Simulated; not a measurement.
# Counting the atoms in a cell of BaO

BaO (space group Pm3̄m, No. 221), a = 3.276 Å. Cell and atoms were relaxed with PBEsol.

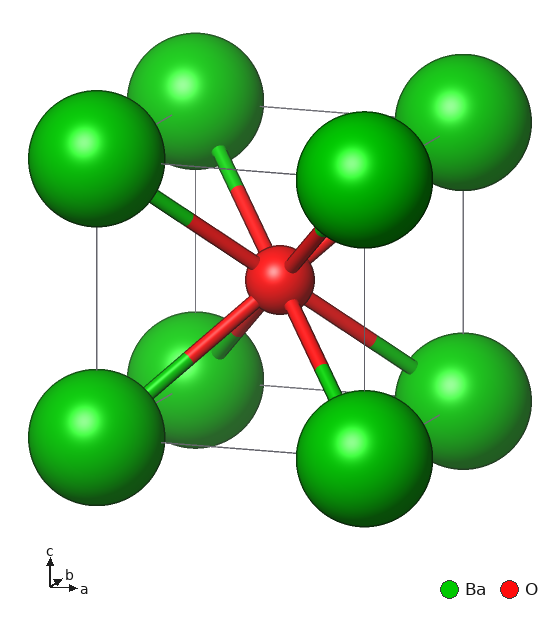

An atom on a face belongs half to this cell, one on an edge a quarter and one at a corner an eighth, since the neighbouring cells share it. That gives:

```
element        place  drawn  share of each  atoms
     Ba  at a corner      8            1/8      1
      O       inside      1              1      1
```

So the cell holds 1 Ba and 1 O, which is one formula unit of BaO.

Its volume is 35.17 Å³ and the atoms in it weigh 153.33 u, so the density is 153.33 × 1.6605 / 35.17 = 7.24 g/cm³.

The structure was constructed for the calculation and doesn't come from an experiment.

Cost of the run (cell relaxation, PBEsol, BaO, 2 atoms, k-mesh 8×8×8, cutoff 420 eV): 1.6 s of wall time on 4 threads of Arm Neoverse N1, shared host.
